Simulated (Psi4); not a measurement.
# CH3FSb (SMILES [CH3][Sb][F]): UBLYP/def2-SVP (core potential)

What is the energy change on altering one bond length of CH3FSb at UBLYP/def2-SVP (core potential)? 

Program for the calculation: Psi4 1.11.

**1. Starting point**

CH3FSb: 6 atoms, total charge 0, spin state doublet. SMILES: `[CH3][Sb][F]`. The coordinates come from a PBE0-D4/def2-TZVP relaxation.

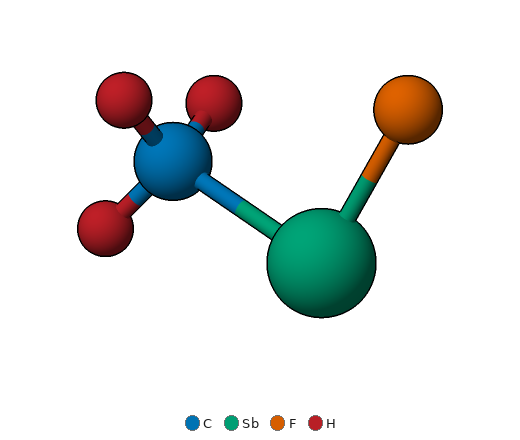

Viewed from a chosen angle; carbon blue, antimony teal, fluorine orange, hydrogen red.

**2. Energy and gradient at UBLYP/def2-SVP (core potential)**

The input, calc.py:

```python
import psi4

psi4.set_memory('1600 MB')
psi4.set_num_threads(1)
psi4.core.set_output_file('run.log', False)

m = psi4.geometry("""
0 2
C
Sb 1 2.143473
F 2 1.927232 1 93.17154
H 1 1.09194 2 109.60999 3 179.80685
H 1 1.090621 4 109.44094 2 120.04447
H 1 1.090758 5 109.40934 4 -119.89661
symmetry c1
""")

psi4.set_options({
    'basis': 'def2-SVP',
    'reference': 'uks',
    'puream': True,
    'e_convergence': 1e-09,
    'd_convergence': 1e-08,
    'scf_type': 'pk',
    'dft_radial_points': 99,
    'dft_spherical_points': 590,
    'maxiter': 200,
})

result, w = psi4.gradient('BLYP', molecule=m, return_wfn=True)
psi4.oeprop(w, 'QUADRUPOLE', 'LOWDIN_CHARGES', 'MAYER_INDICES')
print('gradient / Eh bohr^-1')
print(result.np.round(6))
print(f'energy = {w.energy():.10f} Eh')
```

Run with:

```sh
$ python calc.py
```

run.log (excerpt; [...] marks lines left out):

```text
[...]
    !!!  WARNING: ECP capability is in beta. Please check occupations closely.  !!!
[...]
  Running in c1 symmetry.
[...]
  Nuclear repulsion =  127.929902268979205
[...]
  Multiplicity = 2
[...]
  Nalpha       = 21
  Nbeta        = 20
[...]
    Number of basis functions: 69
[...]
   @UKS iter   1:  -379.35159128885857   -1.53311e+00   1.37347e-02 DIIS/ADIIS
[...]
   @UKS iter  13:  -379.80397489725510   -3.97904e-12   3.02258e-09 DIIS
[...]
   @S^2 Observed:                7.513120881E-01
[...]
    Orbital Energies [Eh]
    ---------------------
    Alpha Occupied:
       1A    -24.237883     2A     -9.923433     3A     -5.510863
       4A     -3.781334     5A     -3.776393     6A     -3.773480
       7A     -1.224304     8A     -1.217325     9A     -1.215520
      10A     -1.211596    11A     -1.211058    12A     -0.979298
      13A     -0.625511    14A     -0.480638    15A     -0.367646
      16A     -0.365188    17A     -0.331551    18A     -0.313090
      19A     -0.309373    20A     -0.236599    21A     -0.157822
    Alpha Virtual:
      22A     -0.058945    23A      0.005204    24A      0.066048
      25A      0.101150    26A      0.104623    27A      0.182542
[...]
  @UKS Final Energy:  -379.80397489725510
   => Energetics <=
    Nuclear Repulsion Energy =            127.9299022689792054
    One-Electron Energy =                -867.4246640142475826
    Two-Electron Energy =                 396.0272550052086444
    DFT Exchange-Correlation Energy =     -36.3364681571953128
    Empirical Dispersion Energy =           0.0000000000000000
    VV10 Nonlocal Energy =                  0.0000000000000000
    Total Energy =                       -379.8039748972551024
[...]
  -Total Gradient:
     Atom            X                  Y                   Z
    ------   -----------------  -----------------  -----------------
       1       -0.000077499673    -0.001299528967     0.004394077079
       2        0.000001541781    -0.025110553417    -0.015505773118
       3       -0.000001350785     0.025890030137    -0.001983337972
       4        0.000035776060    -0.009983238514     0.004393493345
       5        0.008742771094     0.005359324456     0.004394311124
       6       -0.008701196053     0.005262643889     0.004368676289
[...]
 Multipole Moments:
 ------------------------------------------------------------------------------------
     Multipole            Electronic (a.u.)      Nuclear  (a.u.)        Total (a.u.)
 ------------------------------------------------------------------------------------
 L = 1.  Multiply by 2.5417464519 to convert [e a0] to [Debye]
 Dipole X            :          0.0001998           -0.0001372            0.0000626
 Dipole Y            :         15.2948367          -14.4457497            0.8490869
 Dipole Z            :         20.7609177          -21.0655099           -0.3045922
 Magnitude           :                                                    0.9020671
 L = 2.  Multiply by 1.3450342976 to convert [e a0^2] to [Debye ang]
 Quadrupole XX       :        -33.1819664            5.6598757          -27.5220907
 Quadrupole XY       :          0.0004176           -0.0002214            0.0001962
[...]
```

The script printed:

```text
gradient / Eh bohr^-1
[[-7.7000e-05 -1.3000e-03  4.3940e-03]
 [ 2.0000e-06 -2.5111e-02 -1.5506e-02]
 [-1.0000e-06  2.5890e-02 -1.9830e-03]
 [ 3.6000e-05 -9.9830e-03  4.3930e-03]
 [ 8.7430e-03  5.3590e-03  4.3940e-03]
 [-8.7010e-03  5.2630e-03  4.3690e-03]]
energy = -379.8039748973 Eh
```

Wall time 31 s (1 thread of AMD EPYC 7R43 (Zen 3), shared host); peak memory 0.8 GiB.

**3. The distorted shape, same level**

The input, ch3fsb.inp:

```
memory 1600 MB

molecule {
  0 2
  C     -0.445099     1.103443    -1.142294
  Sb    -0.153500    -1.273300     1.003300
  F      1.685400    -0.844100     1.388600
  H     -1.455099     1.100643    -1.557294
  H      0.277901     0.958143    -1.945794
  H     -0.256299     2.060043    -0.653394
  symmetry c1
  no_reorient
  no_com
}

set {
  basis def2-SVP
  reference uks
  puream true
  e_convergence 1e-09
  d_convergence 1e-08
  scf_type pk
  dft_radial_points 99
  dft_spherical_points 590
  maxiter 200
}

e, wfn = gradient("blyp", return_wfn=True)
```

Run with:

```sh
$ psi4 -n 1 ch3fsb.inp ch3fsb.out
```

ch3fsb.out (excerpt; [...] marks lines left out):

```text
[...]
    !!!  WARNING: ECP capability is in beta. Please check occupations closely.  !!!
[...]
  Running in c1 symmetry.
[...]
  Nuclear repulsion =  109.781910907301693
[...]
  Multiplicity = 2
[...]
  Nalpha       = 21
  Nbeta        = 20
[...]
    Number of basis functions: 69
[...]
   @UKS iter   1:  -379.19562810172232   -1.64393e+00   1.38660e-02 DIIS/ADIIS
[...]
   @UKS iter  17:  -379.74275980166851   -1.13687e-12   8.06898e-09 DIIS
[...]
   @S^2 Observed:                7.981359867E-01
[...]
  @UKS Final Energy:  -379.74275980166851
   => Energetics <=
    Nuclear Repulsion Energy =            109.7819109073016932
    One-Electron Energy =                -830.7698307301625391
    Two-Electron Energy =                 377.4592287882204573
    DFT Exchange-Correlation Energy =     -36.2140687670281594
    Empirical Dispersion Energy =           0.0000000000000000
    VV10 Nonlocal Energy =                  0.0000000000000000
    Total Energy =                       -379.7427598016685124
[...]
 Multipole Moments:
 ------------------------------------------------------------------------------------
     Multipole            Electronic (a.u.)      Nuclear  (a.u.)        Total (a.u.)
 ------------------------------------------------------------------------------------
 L = 1.  Multiply by 2.5417464519 to convert [e a0] to [Debye]
 Dipole X            :        -15.0143832           14.2372136           -0.7771695
 Dipole Y            :         49.0354002          -49.4037016           -0.3683014
 Dipole Z            :        -46.4210369           46.4174449           -0.0035921
 Magnitude           :                                                    0.8600298
[...]
  -Total Gradient:
     Atom            X                  Y                   Z
    ------   -----------------  -----------------  -----------------
       1        0.001160532446     0.009384625064    -0.007623744803
       2        0.021641151964    -0.021836641914     0.027456383514
       3       -0.020107034596    -0.003146911738    -0.005530771142
       4        0.011082601503     0.008128732490    -0.002342230727
       5       -0.010288465736     0.010697311427     0.002240445883
       6       -0.003476676430    -0.003249685389    -0.014175892153
[...]
```

Run time: 41 s. Hardware: 1 thread of AMD EPYC 7R43 (Zen 3), shared host; peak memory 0.75 GiB.

**4. Results**

At UBLYP/def2-SVP (core potential):

| quantity | value |
| --- | --- |
| first shape: total energy | -379.80397 Eh |
| first shape: dipole moment | 2.29 D |
| first shape: HOMO energy (highest over α and β) | -4.29 eV |
| first shape: LUMO energy (lowest over α and β) | -3.33 eV |
| first shape: ⟨S²⟩ | 0.751 |
| first shape: largest force on an atom | 1.518 eV/Å |
| distorted shape: total energy | -379.74276 Eh |
| distorted shape: dipole moment | 2.19 D |
| distorted shape: HOMO energy (highest over α and β) | -4.78 eV |
| distorted shape: LUMO energy (lowest over α and β) | -3.73 eV |
| distorted shape: ⟨S²⟩ | 0.798 |
| distorted shape: largest force on an atom | 2.120 eV/Å |
| energy change with the C1–Sb2 bond stretched from 2.143 to 3.215 Å | 1.666 eV |

**Reading.** With the C1–Sb2 bond stretched from 2.143 to 3.215 Å the energy rises by 1.67 eV (161 kJ/mol). The first shape isn't relaxed at this level, so the change isn't measured from a minimum. The largest force (first shape) is 1.52 eV/Å: the shape isn't a stationary point for this species at this level.
